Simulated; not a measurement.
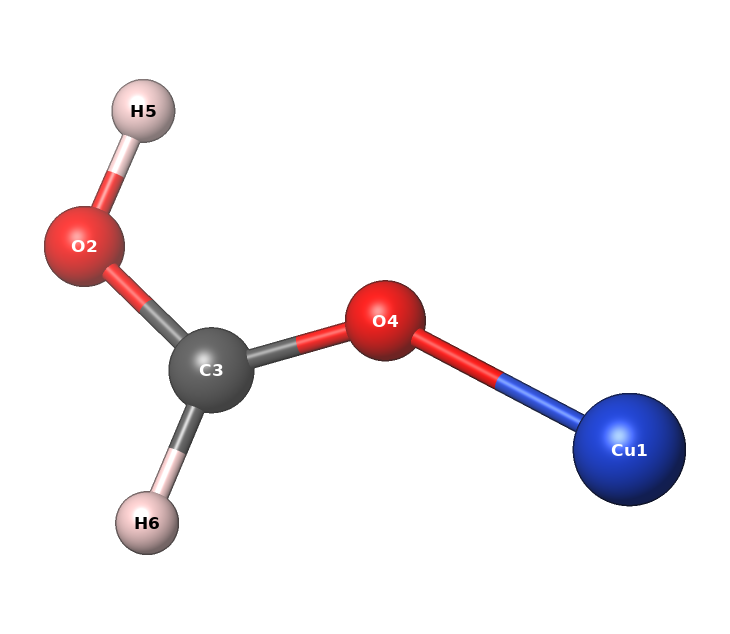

Simulated data, not a measurement (program: the program).

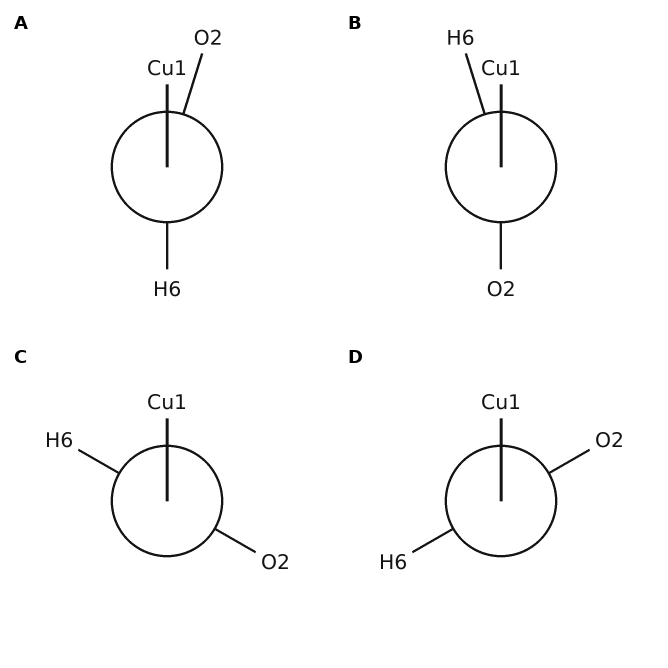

Depth is shown by fading: the farther an atom, the more it takes the colour of the background. Bonds that would overlap in a projection are set slightly apart. Charge +1, singlet. Geometry: a pair of rigid molecules at a changed separation. Other spin states may lie lower.

Question: Which Newman projection shows the view along O4–C3, with O4 in front?

Answer: B. The torsion angle Cu1–O4–C3–O2 is 180°, antiperiplanar (anti).

Timing: the PBE-D4/def2-TZVPPD run behind this (6 atoms in its input) needed 1.6 s (wall time) on 4 threads (processor not recorded). The program was a development build.
